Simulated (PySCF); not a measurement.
## Run report: Ge³⁺, atomic calculation

- system: Ge³⁺, configuration 1s2 2s2 2p6 3s2 3p6 3d10 4s1, multiplicity 2.
- method: unrestricted TPSSh, aug-cc-pwCVTZ-PP with ECP10, scalar-relativistic core potential (PySCF)

Input file:
```python
from pyscf import gto, scf, dft, mp, cc
mol = gto.M(atom="Ge 0 0 0", charge=3, spin=1, symmetry="D2h",
            basis="aug-cc-pwCVTZ-PP",
            ecp="aug-cc-pwCVTZ-PP")
mf = dft.UKS(mol, xc="TPSSH")
mf.irrep_nelec = {'Ag': (4, 3), 'B1g': (1, 1), 'B2g': (1, 1), 'B3g': (1, 1), 'B1u': (1, 1), 'B2u': (1, 1), 'B3u': (1, 1)}
mf.kernel()
```

The script is an equivalent of what the driver set up; the driver started from orbitals of its own, so the log can be shorter than this script's would be, and it computed the properties (radii, ⟨L²⟩, response) afterwards. It held the occupations shell by shell, which the script's counts by irreducible representation don't always enforce.

Log (extracts):
```
damping factor = 0
level_shift factor = 0
DIIS = <class 'pyscf.scf.diis.CDIIS'>
diis_start_cycle = 1
diis_space = 10
diis_damp = 0
SCF conv_tol = 1e-09
SCF conv_tol_grad = None
number electrons alpha = 10  beta = 9
XC functionals = TPSSH
    V. N. Staroverov, G. E. Scuseria, J. Tao, and J. P. Perdew.,  J. Chem. Phys. 119, 12129 (2003)
cycle= 1 E= -292.345904184657  delta_E= -0.0179  |g|= 0.0338  |ddm|= 0.785
cycle= 2 E= -292.34594375733  delta_E= -3.96e-05  |g|= 0.0402  |ddm|= 0.257
cycle= 3 E= -292.346095995551  delta_E= -0.000152  |g|= 0.00228  |ddm|= 0.0221
cycle= 4 E= -292.346096318402  delta_E= -3.23e-07  |g|= 0.000171  |ddm|= 0.00269
cycle= 5 E= -292.346096322048  delta_E= -3.65e-09  |g|= 8.03e-06  |ddm|= 0.000997
cycle= 6 E= -292.346096322062  delta_E= -1.39e-11  |g|= 2.83e-07  |ddm|= 6.7e-06
converged SCF energy = -292.346096322062  <S^2> = 0.75040181  2S+1 = 2.0004018
```

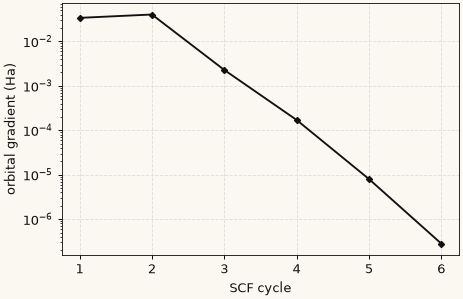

Convergence: orbital gradient against the SCF cycle. The residual falls almost steadily, with no more than small rises or pauses. It goes from 0.034 to 2.8×10⁻⁷ in 6 steps.

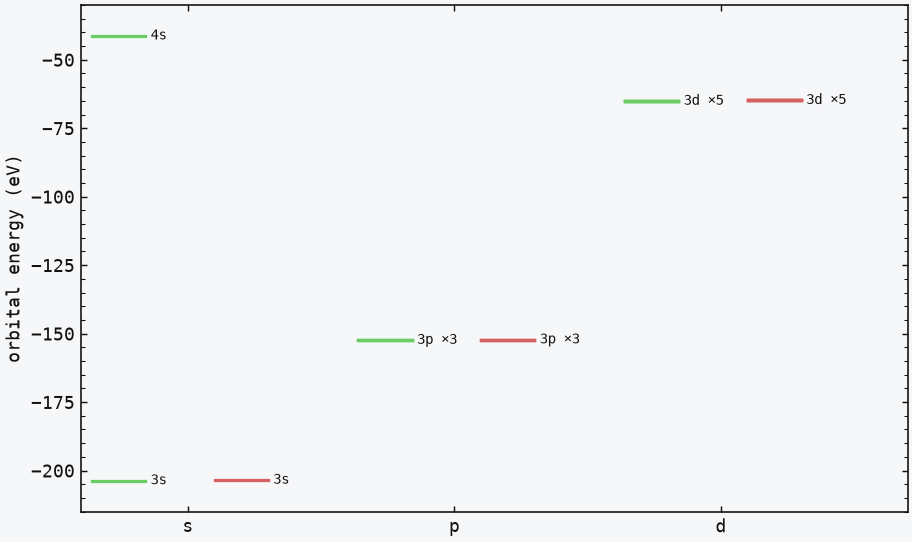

Orbital energies of the mean field, from the top down to −203.7 eV, by angular momentum, α spin at the left of each column and β at the right; ×n counts the orbitals under one label. The highest filled orbital is 4s α at −41.3 eV, the lowest empty one s β at −38.4 eV.

Results in brief:

- outcome: converged
- total energy (valence electrons, under a core potential): −292.346096 hartree
- ⟨S²⟩: 0.750
- SCF iterations: 6
- hardware: 1 CPU thread, shared host
- CPU time: 3.1 s (integrals apart)
